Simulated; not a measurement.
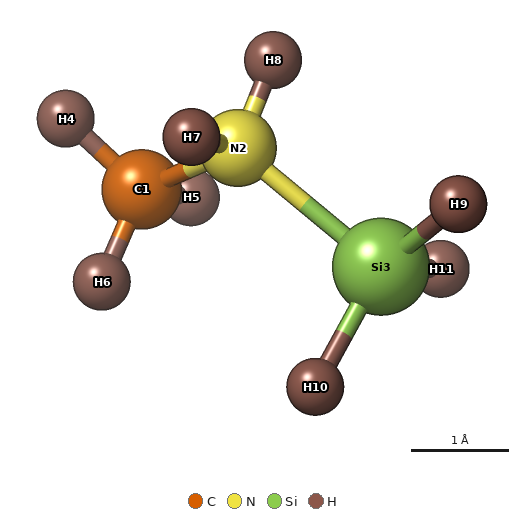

Fig. 1: The structure as given in the input (ball-and-stick view, seen at a tilt; atoms are numbered from 1 in the order of the input). Bond lengths as drawn: C–H 1.08 Å, C–N 1.52 Å, H–N 1.01 Å, H–Si 1.47 Å and N–Si 1.94 Å.

## CH8NSi (charge +1): molecular dynamics (part 1 of 3)

The run: molecular dynamics of CH8NSi, charge +1. Method and program: UHF/6-31G.

It belongs to a series of runs on one base structure; here: dynamics from the start. Figures and captions count atoms from 1; the log counts them from 0 in places.

**Log**
```
Engine: dft, x86_64-unknown-linux-gnu
Functional definition: HF
  exchange = exact_x
  correlation = 0
704 factors; integrals over basis functions are off by at most 1.6e-4 eV
mean field evaluation 1: about -10489.9194 eV, gradient 2.3e1 eV
mean field evaluation 2: about -10489.9222 eV, gradient 2.3e1 eV
mean field evaluation 4: about -10492.3668 eV, gradient 1.7e0 eV
mean field evaluation 8: about -10492.3831 eV, gradient 8.6e-3 eV
mean field -10492.38310467 eV, -385.5879671039 hartree, gradient 1.7e-5 eV, S^2 0.000000; 0 other end points of the search recorded, 0 dependent functions left out
the calculation of the forces begins
reference -10492.38310467 eV, -385.5879671039 hartree; 17, 17 occupied and 30, 30 virtual orbitals, 704 factors
md step     0: t =     0.00 fs  T =   272.7 K  F+E_penalty+E_count = -10492.38310467 eV  E_kin = 0.387780 eV  (30 SCF iters)
these checks for a lower state are left out or cut short: starts, cluster_reference, orbital_swaps, neighbouring_geometries, increment
704 factors; integrals over basis functions are off by at most 1.6e-4 eV
mean field -10492.37173485 eV, -385.5875492707 hartree, gradient 1.6e-5 eV, S^2 0.000000; 0 other end points of the search recorded, 0 dependent functions left out
the calculation of the forces begins
reference -10492.37173485 eV, -385.5875492707 hartree; 17, 17 occupied and 30, 30 virtual orbitals, 704 factors
md step     1: t =     0.50 fs  T =   259.0 K  F+E_penalty+E_count = -10492.37173485 eV  E_kin = 0.368330 eV  (24 SCF iters)
[... from here on the SCF iterations and repeated set-up lines of each step are left out, up to the last step ...]
md step     2: t =     1.00 fs  T =   221.4 K  F+E_penalty+E_count = -10492.34045927 eV  E_kin = 0.314730 eV  (23 SCF iters)
md step     3: t =     1.50 fs  T =   185.5 K  F+E_penalty+E_count = -10492.29899379 eV  E_kin = 0.263806 eV  (23 SCF iters)
md step     4: t =     2.00 fs  T =   160.4 K  F+E_penalty+E_count = -10492.26104656 eV  E_kin = 0.228094 eV  (24 SCF iters)
md step     5: t =     2.50 fs  T =   146.0 K  F+E_penalty+E_count = -10492.23674605 eV  E_kin = 0.207553 eV  (23 SCF iters)
md step     6: t =     3.00 fs  T =   138.6 K  F+E_penalty+E_count = -10492.22839547 eV  E_kin = 0.197028 eV  (23 SCF iters)
md step     7: t =     3.50 fs  T =   136.7 K  F+E_penalty+E_count = -10492.23061311 eV  E_kin = 0.194301 eV  (23 SCF iters)
md step     8: t =     4.00 fs  T =   141.4 K  F+E_penalty+E_count = -10492.23458725 eV  E_kin = 0.201104 eV  (23 SCF iters)
md step     9: t =     4.50 fs  T =   145.1 K  F+E_penalty+E_count = -10492.23351618 eV  E_kin = 0.206310 eV  (22 SCF iters)
md step    10: t =     5.00 fs  T =   138.7 K  F+E_penalty+E_count = -10492.22230250 eV  E_kin = 0.197249 eV  (24 SCF iters)
md step    11: t =     5.50 fs  T =   120.4 K  F+E_penalty+E_count = -10492.20220120 eV  E_kin = 0.171253 eV  (23 SCF iters)
md step    12: t =     6.00 fs  T =   103.7 K  F+E_penalty+E_count = -10492.18082138 eV  E_kin = 0.147510 eV  (23 SCF iters)
md step    13: t =     6.50 fs  T =    86.6 K  F+E_penalty+E_count = -10492.16525895 eV  E_kin = 0.123181 eV  (23 SCF iters)
md step    14: t =     7.00 fs  T =    83.4 K  F+E_penalty+E_count = -10492.16151537 eV  E_kin = 0.118647 eV  (23 SCF iters)
md step    15: t =     7.50 fs  T =    88.9 K  F+E_penalty+E_count = -10492.16968092 eV  E_kin = 0.126383 eV  (23 SCF iters)
md step    16: t =     8.00 fs  T =   101.1 K  F+E_penalty+E_count = -10492.18537936 eV  E_kin = 0.143737 eV  (24 SCF iters)
md step    17: t =     8.50 fs  T =   111.5 K  F+E_penalty+E_count = -10492.20420289 eV  E_kin = 0.158596 eV  (23 SCF iters)
md step    18: t =     9.00 fs  T =   129.5 K  F+E_penalty+E_count = -10492.22050283 eV  E_kin = 0.184151 eV  (23 SCF iters)
md step    19: t =     9.50 fs  T =   139.0 K  F+E_penalty+E_count = -10492.22891493 eV  E_kin = 0.197595 eV  (23 SCF iters)
md step    20: t =    10.00 fs  T =   141.0 K  F+E_penalty+E_count = -10492.22635994 eV  E_kin = 0.200422 eV  (23 SCF iters)
md step    21: t =    10.50 fs  T =   126.4 K  F+E_penalty+E_count = -10492.21351933 eV  E_kin = 0.179680 eV  (23 SCF iters)
md step    22: t =    11.00 fs  T =   120.7 K  F+E_penalty+E_count = -10492.19457940 eV  E_kin = 0.171639 eV  (23 SCF iters)
md step    23: t =    11.50 fs  T =    99.5 K  F+E_penalty+E_count = -10492.17574249 eV  E_kin = 0.141459 eV  (23 SCF iters)
md step    24: t =    12.00 fs  T =    88.5 K  F+E_penalty+E_count = -10492.16436695 eV  E_kin = 0.125785 eV  (23 SCF iters)
md step    25: t =    12.50 fs  T =    85.8 K  F+E_penalty+E_count = -10492.16399923 eV  E_kin = 0.121997 eV  (31 SCF iters)
md step    26: t =    13.00 fs  T =    89.4 K  F+E_penalty+E_count = -10492.17379036 eV  E_kin = 0.127175 eV  (24 SCF iters)
md step    27: t =    13.50 fs  T =    99.8 K  F+E_penalty+E_count = -10492.18898259 eV  E_kin = 0.141918 eV  (23 SCF iters)
md step    28: t =    14.00 fs  T =   110.3 K  F+E_penalty+E_count = -10492.20239911 eV  E_kin = 0.156838 eV  (23 SCF iters)
md step    29: t =    14.50 fs  T =   112.5 K  F+E_penalty+E_count = -10492.20896666 eV  E_kin = 0.159940 eV  (23 SCF iters)
md step    30: t =    15.00 fs  T =   107.1 K  F+E_penalty+E_count = -10492.20697110 eV  E_kin = 0.152300 eV  (23 SCF iters)
md step    31: t =    15.50 fs  T =   103.1 K  F+E_penalty+E_count = -10492.19837536 eV  E_kin = 0.146559 eV  (23 SCF iters)
md step    32: t =    16.00 fs  T =    94.7 K  F+E_penalty+E_count = -10492.18783905 eV  E_kin = 0.134688 eV  (23 SCF iters)
md step    33: t =    16.50 fs  T =    96.1 K  F+E_penalty+E_count = -10492.17867897 eV  E_kin = 0.136610 eV  (23 SCF iters)
md step    34: t =    17.00 fs  T =    92.6 K  F+E_penalty+E_count = -10492.17388267 eV  E_kin = 0.131662 eV  (24 SCF iters)
md step    35: t =    17.50 fs  T =    90.0 K  F+E_penalty+E_count = -10492.17621034 eV  E_kin = 0.128004 eV  (24 SCF iters)
md step    36: t =    18.00 fs  T =    97.3 K  F+E_penalty+E_count = -10492.18642050 eV  E_kin = 0.138362 eV  (24 SCF iters)
md step    37: t =    18.50 fs  T =   112.2 K  F+E_penalty+E_count = -10492.20226970 eV  E_kin = 0.159488 eV  (24 SCF iters)
md step    38: t =    19.00 fs  T =   121.8 K  F+E_penalty+E_count = -10492.21982514 eV  E_kin = 0.173213 eV  (23 SCF iters)
md step    39: t =    19.50 fs  T =   133.8 K  F+E_penalty+E_count = -10492.23595941 eV  E_kin = 0.190233 eV  (23 SCF iters)
md step    40: t =    20.00 fs  T =   141.7 K  F+E_penalty+E_count = -10492.24763696 eV  E_kin = 0.201419 eV  (24 SCF iters)
md step    41: t =    20.50 fs  T =   141.0 K  F+E_penalty+E_count = -10492.25172657 eV  E_kin = 0.200447 eV  (23 SCF iters)
md step    42: t =    21.00 fs  T =   148.9 K  F+E_penalty+E_count = -10492.24815894 eV  E_kin = 0.211761 eV  (24 SCF iters)
md step    43: t =    21.50 fs  T =   151.0 K  F+E_penalty+E_count = -10492.23874396 eV  E_kin = 0.214747 eV  (24 SCF iters)
md step    44: t =    22.00 fs  T =   143.3 K  F+E_penalty+E_count = -10492.22566478 eV  E_kin = 0.203716 eV  (23 SCF iters)
md step    45: t =    22.50 fs  T =   135.9 K  F+E_penalty+E_count = -10492.21306580 eV  E_kin = 0.193219 eV  (24 SCF iters)
md step    46: t =    23.00 fs  T =   131.3 K  F+E_penalty+E_count = -10492.20638479 eV  E_kin = 0.186652 eV  (23 SCF iters)
md step    47: t =    23.50 fs  T =   131.8 K  F+E_penalty+E_count = -10492.20883229 eV  E_kin = 0.187447 eV  (24 SCF iters)
md step    48: t =    24.00 fs  T =   145.7 K  F+E_penalty+E_count = -10492.21728075 eV  E_kin = 0.207155 eV  (24 SCF iters)
md step    49: t =    24.50 fs  T =   146.0 K  F+E_penalty+E_count = -10492.22476946 eV  E_kin = 0.207601 eV  (23 SCF iters)
md step    50: t =    25.00 fs  T =   145.3 K  F+E_penalty+E_count = -10492.22720063 eV  E_kin = 0.206584 eV  (24 SCF iters)
md step    51: t =    25.50 fs  T =   141.2 K  F+E_penalty+E_count = -10492.22528475 eV  E_kin = 0.200779 eV  (24 SCF iters)
md step    52: t =    26.00 fs  T =   138.0 K  F+E_penalty+E_count = -10492.22015028 eV  E_kin = 0.196181 eV  (32 SCF iters)
md step    53: t =    26.50 fs  T =   144.7 K  F+E_penalty+E_count = -10492.21291500 eV  E_kin = 0.205706 eV  (24 SCF iters)
md step    54: t =    27.00 fs  T =   138.2 K  F+E_penalty+E_count = -10492.20653915 eV  E_kin = 0.196537 eV  (24 SCF iters)
md step    55: t =    27.50 fs  T =   138.2 K  F+E_penalty+E_count = -10492.20453230 eV  E_kin = 0.196455 eV  (23 SCF iters)
md step    56: t =    28.00 fs  T =   146.0 K  F+E_penalty+E_count = -10492.21035791 eV  E_kin = 0.207548 eV  (23 SCF iters)
md step    57: t =    28.50 fs  T =   158.1 K  F+E_penalty+E_count = -10492.22612910 eV  E_kin = 0.224852 eV  (24 SCF iters)
md step    58: t =    29.00 fs  T =   179.2 K  F+E_penalty+E_count = -10492.24781472 eV  E_kin = 0.254831 eV  (23 SCF iters)
md step    59: t =    29.50 fs  T =   194.9 K  F+E_penalty+E_count = -10492.26592415 eV  E_kin = 0.277140 eV  (24 SCF iters)
md step    60: t =    30.00 fs  T =   198.4 K  F+E_penalty+E_count = -10492.27215923 eV  E_kin = 0.282133 eV  (24 SCF iters)
md step    61: t =    30.50 fs  T =   183.7 K  F+E_penalty+E_count = -10492.26243227 eV  E_kin = 0.261161 eV  (24 SCF iters)
md step    62: t =    31.00 fs  T =   163.3 K  F+E_penalty+E_count = -10492.23832823 eV  E_kin = 0.232215 eV  (24 SCF iters)
md step    63: t =    31.50 fs  T =   135.4 K  F+E_penalty+E_count = -10492.20787549 eV  E_kin = 0.192449 eV  (24 SCF iters)
md step    64: t =    32.00 fs  T =   117.5 K  F+E_penalty+E_count = -10492.18175499 eV  E_kin = 0.167102 eV  (24 SCF iters)
md step    65: t =    32.50 fs  T =   116.9 K  F+E_penalty+E_count = -10492.16940228 eV  E_kin = 0.166154 eV  (23 SCF iters)
md step    66: t =    33.00 fs  T =   120.7 K  F+E_penalty+E_count = -10492.17555375 eV  E_kin = 0.171613 eV  (24 SCF iters)
md step    67: t =    33.50 fs  T =   138.6 K  F+E_penalty+E_count = -10492.19773086 eV  E_kin = 0.197064 eV  (24 SCF iters)
md step    68: t =    34.00 fs  T =   160.5 K  F+E_penalty+E_count = -10492.22704830 eV  E_kin = 0.228272 eV  (23 SCF iters)
md step    69: t =    34.50 fs  T =   188.7 K  F+E_penalty+E_count = -10492.25148666 eV  E_kin = 0.268371 eV  (23 SCF iters)
md step    70: t =    35.00 fs  T =   191.0 K  F+E_penalty+E_count = -10492.26022496 eV  E_kin = 0.271566 eV  (23 SCF iters)
md step    71: t =    35.50 fs  T =   196.9 K  F+E_penalty+E_count = -10492.24974220 eV  E_kin = 0.279959 eV  (24 SCF iters)
md step    72: t =    36.00 fs  T =   175.1 K  F+E_penalty+E_count = -10492.22380215 eV  E_kin = 0.249009 eV  (23 SCF iters)
md step    73: t =    36.50 fs  T =   164.1 K  F+E_penalty+E_count = -10492.19263522 eV  E_kin = 0.233369 eV  (23 SCF iters)
md step    74: t =    37.00 fs  T =   149.2 K  F+E_penalty+E_count = -10492.16757253 eV  E_kin = 0.212122 eV  (23 SCF iters)
md step    75: t =    37.50 fs  T =   136.4 K  F+E_penalty+E_count = -10492.15765062 eV  E_kin = 0.193982 eV  (23 SCF iters)
md step    76: t =    38.00 fs  T =   141.6 K  F+E_penalty+E_count = -10492.16357834 eV  E_kin = 0.201266 eV  (23 SCF iters)
md step    77: t =    38.50 fs  T =   151.1 K  F+E_penalty+E_count = -10492.18029855 eV  E_kin = 0.214884 eV  (23 SCF iters)
md step    78: t =    39.00 fs  T =   159.4 K  F+E_penalty+E_count = -10492.19939588 eV  E_kin = 0.226590 eV  (23 SCF iters)
md step    79: t =    39.50 fs  T =   170.4 K  F+E_penalty+E_count = -10492.21403242 eV  E_kin = 0.242316 eV  (23 SCF iters)
md step    80: t =    40.00 fs  T =   175.6 K  F+E_penalty+E_count = -10492.22171156 eV  E_kin = 0.249632 eV  (31 SCF iters)
md step    81: t =    40.50 fs  T =   179.6 K  F+E_penalty+E_count = -10492.22233493 eV  E_kin = 0.255432 eV  (23 SCF iters)
md step    82: t =    41.00 fs  T =   170.3 K  F+E_penalty+E_count = -10492.21636716 eV  E_kin = 0.242118 eV  (23 SCF iters)
md step    83: t =    41.50 fs  T =   153.9 K  F+E_penalty+E_count = -10492.20645022 eV  E_kin = 0.218895 eV  (23 SCF iters)
md step    84: t =    42.00 fs  T =   148.9 K  F+E_penalty+E_count = -10492.19781991 eV  E_kin = 0.211754 eV  (23 SCF iters)
md step    85: t =    42.50 fs  T =   149.6 K  F+E_penalty+E_count = -10492.19388012 eV  E_kin = 0.212723 eV  (23 SCF iters)
md step    86: t =    43.00 fs  T =   147.5 K  F+E_penalty+E_count = -10492.19564753 eV  E_kin = 0.209734 eV  (23 SCF iters)
md step    87: t =    43.50 fs  T =   154.5 K  F+E_penalty+E_count = -10492.20112687 eV  E_kin = 0.219621 eV  (23 SCF iters)
md step    88: t =    44.00 fs  T =   158.6 K  F+E_penalty+E_count = -10492.20327548 eV  E_kin = 0.225559 eV  (23 SCF iters)
md step    89: t =    44.50 fs  T =   150.4 K  F+E_penalty+E_count = -10492.19611871 eV  E_kin = 0.213818 eV  (23 SCF iters)
md step    90: t =    45.00 fs  T =   152.4 K  F+E_penalty+E_count = -10492.17951307 eV  E_kin = 0.216668 eV  (23 SCF iters)
md step    91: t =    45.50 fs  T =   136.6 K  F+E_penalty+E_count = -10492.15613710 eV  E_kin = 0.194223 eV  (24 SCF iters)
md step    92: t =    46.00 fs  T =   126.3 K  F+E_penalty+E_count = -10492.13305933 eV  E_kin = 0.179515 eV  (23 SCF iters)
md step    93: t =    46.50 fs  T =   119.6 K  F+E_penalty+E_count = -10492.11752310 eV  E_kin = 0.170019 eV  (23 SCF iters)
md step    94: t =    47.00 fs  T =   114.9 K  F+E_penalty+E_count = -10492.11608419 eV  E_kin = 0.163365 eV  (23 SCF iters)
md step    95: t =    47.50 fs  T =   129.3 K  F+E_penalty+E_count = -10492.12837063 eV  E_kin = 0.183891 eV  (23 SCF iters)
md step    96: t =    48.00 fs  T =   135.7 K  F+E_penalty+E_count = -10492.14747561 eV  E_kin = 0.193003 eV  (23 SCF iters)
md step    97: t =    48.50 fs  T =   152.4 K  F+E_penalty+E_count = -10492.16768556 eV  E_kin = 0.216638 eV  (23 SCF iters)
md step    98: t =    49.00 fs  T =   164.6 K  F+E_penalty+E_count = -10492.18370488 eV  E_kin = 0.234109 eV  (23 SCF iters)
md step    99: t =    49.50 fs  T =   174.5 K  F+E_penalty+E_count = -10492.19084792 eV  E_kin = 0.248117 eV  (23 SCF iters)
md step   100: t =    50.00 fs  T =   161.3 K  F+E_penalty+E_count = -10492.18891370 eV  E_kin = 0.229385 eV  (23 SCF iters)
md step   101: t =    50.50 fs  T =   156.2 K  F+E_penalty+E_count = -10492.18148904 eV  E_kin = 0.222154 eV  (23 SCF iters)
md step   102: t =    51.00 fs  T =   146.9 K  F+E_penalty+E_count = -10492.17255113 eV  E_kin = 0.208931 eV  (24 SCF iters)
md step   103: t =    51.50 fs  T =   145.8 K  F+E_penalty+E_count = -10492.16788155 eV  E_kin = 0.207296 eV  (23 SCF iters)
md step   104: t =    52.00 fs  T =   143.6 K  F+E_penalty+E_count = -10492.17107795 eV  E_kin = 0.204201 eV  (23 SCF iters)
md step   105: t =    52.50 fs  T =   154.1 K  F+E_penalty+E_count = -10492.18285760 eV  E_kin = 0.219106 eV  (23 SCF iters)
md step   106: t =    53.00 fs  T =   169.6 K  F+E_penalty+E_count = -10492.20183374 eV  E_kin = 0.241163 eV  (23 SCF iters)
md step   107: t =    53.50 fs  T =   189.9 K  F+E_penalty+E_count = -10492.22619859 eV  E_kin = 0.269988 eV  (31 SCF iters)
md step   108: t =    54.00 fs  T =   203.3 K  F+E_penalty+E_count = -10492.25009990 eV  E_kin = 0.289073 eV  (23 SCF iters)
md step   109: t =    54.50 fs  T =   218.7 K  F+E_penalty+E_count = -10492.26879636 eV  E_kin = 0.310981 eV  (23 SCF iters)
md step   110: t =    55.00 fs  T =   222.0 K  F+E_penalty+E_count = -10492.27928859 eV  E_kin = 0.315710 eV  (23 SCF iters)
md step   111: t =    55.50 fs  T =   222.9 K  F+E_penalty+E_count = -10492.28251372 eV  E_kin = 0.316979 eV  (23 SCF iters)
md step   112: t =    56.00 fs  T =   221.3 K  F+E_penalty+E_count = -10492.28093914 eV  E_kin = 0.314616 eV  (23 SCF iters)
md step   113: t =    56.50 fs  T =   205.5 K  F+E_penalty+E_count = -10492.27516725 eV  E_kin = 0.292126 eV  (24 SCF iters)
md step   114: t =    57.00 fs  T =   194.7 K  F+E_penalty+E_count = -10492.26342709 eV  E_kin = 0.276812 eV  (24 SCF iters)
md step   115: t =    57.50 fs  T =   175.5 K  F+E_penalty+E_count = -10492.24230919 eV  E_kin = 0.249531 eV  (23 SCF iters)
md step   116: t =    58.00 fs  T =   157.8 K  F+E_penalty+E_count = -10492.21520390 eV  E_kin = 0.224339 eV  (24 SCF iters)
md step   117: t =    58.50 fs  T =   137.0 K  F+E_penalty+E_count = -10492.18846922 eV  E_kin = 0.194794 eV  (24 SCF iters)
md step   118: t =    59.00 fs  T =   121.9 K  F+E_penalty+E_count = -10492.16695350 eV  E_kin = 0.173289 eV  (22 SCF iters)
md step   119: t =    59.50 fs  T =   110.7 K  F+E_penalty+E_count = -10492.15587601 eV  E_kin = 0.157432 eV  (24 SCF iters)
md step   120: t =    60.00 fs  T =   101.9 K  F+E_penalty+E_count = -10492.15675537 eV  E_kin = 0.144887 eV  (23 SCF iters)
md step   121: t =    60.50 fs  T =   107.0 K  F+E_penalty+E_count = -10492.16882933 eV  E_kin = 0.152105 eV  (24 SCF iters)
md step   122: t =    61.00 fs  T =   124.9 K  F+E_penalty+E_count = -10492.18806737 eV  E_kin = 0.177607 eV  (24 SCF iters)
md step   123: t =    61.50 fs  T =   140.7 K  F+E_penalty+E_count = -10492.20683658 eV  E_kin = 0.200123 eV  (24 SCF iters)
md step   124: t =    62.00 fs  T =   149.1 K  F+E_penalty+E_count = -10492.21978327 eV  E_kin = 0.212011 eV  (23 SCF iters)
md step   125: t =    62.50 fs  T =   153.1 K  F+E_penalty+E_count = -10492.22354189 eV  E_kin = 0.217733 eV  (23 SCF iters)
md step   126: t =    63.00 fs  T =   153.9 K  F+E_penalty+E_count = -10492.21927793 eV  E_kin = 0.218813 eV  (23 SCF iters)
md step   127: t =    63.50 fs  T =   146.7 K  F+E_penalty+E_count = -10492.21263099 eV  E_kin = 0.208608 eV  (23 SCF iters)
md step   128: t =    64.00 fs  T =   142.3 K  F+E_penalty+E_count = -10492.21046662 eV  E_kin = 0.202335 eV  (23 SCF iters)
md step   129: t =    64.50 fs  T =   154.7 K  F+E_penalty+E_count = -10492.21681450 eV  E_kin = 0.219925 eV  (23 SCF iters)
md step   130: t =    65.00 fs  T =   164.0 K  F+E_penalty+E_count = -10492.22965596 eV  E_kin = 0.233238 eV  (23 SCF iters)
md step   131: t =    65.50 fs  T =   171.2 K  F+E_penalty+E_count = -10492.24137136 eV  E_kin = 0.243364 eV  (24 SCF iters)
md step   132: t =    66.00 fs  T =   183.7 K  F+E_penalty+E_count = -10492.24768465 eV  E_kin = 0.261148 eV  (23 SCF iters)
md step   133: t =    66.50 fs  T =   168.2 K  F+E_penalty+E_count = -10492.24601839 eV  E_kin = 0.239097 eV  (24 SCF iters)
md step   134: t =    67.00 fs  T =   154.2 K  F+E_penalty+E_count = -10492.23580333 eV  E_kin = 0.219196 eV  (32 SCF iters)
md step   135: t =    67.50 fs  T =   142.9 K  F+E_penalty+E_count = -10492.22034426 eV  E_kin = 0.203235 eV  (24 SCF iters)
md step   136: t =    68.00 fs  T =   128.5 K  F+E_penalty+E_count = -10492.20484336 eV  E_kin = 0.182693 eV  (23 SCF iters)
md step   137: t =    68.50 fs  T =   118.5 K  F+E_penalty+E_count = -10492.19478876 eV  E_kin = 0.168444 eV  (23 SCF iters)
md step   138: t =    69.00 fs  T =   118.8 K  F+E_penalty+E_count = -10492.19416577 eV  E_kin = 0.168908 eV  (23 SCF iters)
md step   139: t =    69.50 fs  T =   113.4 K  F+E_penalty+E_count = -10492.20172098 eV  E_kin = 0.161169 eV  (23 SCF iters)
md step   140: t =    70.00 fs  T =   120.6 K  F+E_penalty+E_count = -10492.21342619 eV  E_kin = 0.171430 eV  (24 SCF iters)
md step   141: t =    70.50 fs  T =   129.9 K  F+E_penalty+E_count = -10492.22400252 eV  E_kin = 0.184703 eV  (24 SCF iters)
md step   142: t =    71.00 fs  T =   134.2 K  F+E_penalty+E_count = -10492.22784159 eV  E_kin = 0.190820 eV  (23 SCF iters)
md step   143: t =    71.50 fs  T =   139.2 K  F+E_penalty+E_count = -10492.22060109 eV  E_kin = 0.197966 eV  (24 SCF iters)
md step   144: t =    72.00 fs  T =   124.3 K  F+E_penalty+E_count = -10492.20241031 eV  E_kin = 0.176807 eV  (23 SCF iters)
md step   145: t =    72.50 fs  T =   104.8 K  F+E_penalty+E_count = -10492.17734965 eV  E_kin = 0.149054 eV  (24 SCF iters)
md step   146: t =    73.00 fs  T =    83.5 K  F+E_penalty+E_count = -10492.15366906 eV  E_kin = 0.118776 eV  (23 SCF iters)
md step   147: t =    73.50 fs  T =    73.1 K  F+E_penalty+E_count = -10492.14029247 eV  E_kin = 0.103920 eV  (23 SCF iters)
md step   148: t =    74.00 fs  T =    76.2 K  F+E_penalty+E_count = -10492.14222215 eV  E_kin = 0.108320 eV  (23 SCF iters)
md step   149: t =    74.50 fs  T =    89.6 K  F+E_penalty+E_count = -10492.15792682 eV  E_kin = 0.127388 eV  (23 SCF iters)
md step   150: t =    75.00 fs  T =   108.5 K  F+E_penalty+E_count = -10492.18083707 eV  E_kin = 0.154270 eV  (23 SCF iters)
md step   151: t =    75.50 fs  T =   124.8 K  F+E_penalty+E_count = -10492.20391656 eV  E_kin = 0.177378 eV  (24 SCF iters)
md step   152: t =    76.00 fs  T =   137.5 K  F+E_penalty+E_count = -10492.22065922 eV  E_kin = 0.195552 eV  (24 SCF iters)
md step   153: t =    76.50 fs  T =   137.4 K  F+E_penalty+E_count = -10492.22753637 eV  E_kin = 0.195371 eV  (24 SCF iters)
md step   154: t =    77.00 fs  T =   140.9 K  F+E_penalty+E_count = -10492.22560320 eV  E_kin = 0.200338 eV  (23 SCF iters)
md step   155: t =    77.50 fs  T =   140.9 K  F+E_penalty+E_count = -10492.22053232 eV  E_kin = 0.200372 eV  (23 SCF iters)
md step   156: t =    78.00 fs  T =   142.2 K  F+E_penalty+E_count = -10492.21782097 eV  E_kin = 0.202236 eV  (24 SCF iters)
md step   157: t =    78.50 fs  T =   143.3 K  F+E_penalty+E_count = -10492.22133418 eV  E_kin = 0.203785 eV  (23 SCF iters)
md step   158: t =    79.00 fs  T =   146.0 K  F+E_penalty+E_count = -10492.23124933 eV  E_kin = 0.207658 eV  (24 SCF iters)
md step   159: t =    79.50 fs  T =   159.8 K  F+E_penalty+E_count = -10492.24374395 eV  E_kin = 0.227256 eV  (23 SCF iters)
```

Cost: the run behind this (11 atoms in its input) needed 7.6 min on one thread of Intel Xeon Platinum 8259CL (Skylake/Cascade Lake), with a peak memory of 0.12 GiB. Command: `dft run input.yaml --threads 1 --pin off --max-ram 2048MiB --backend cpu --events-out ev --progress --plain --runs-dir out`. The host was shared with other jobs. The program was a development build.
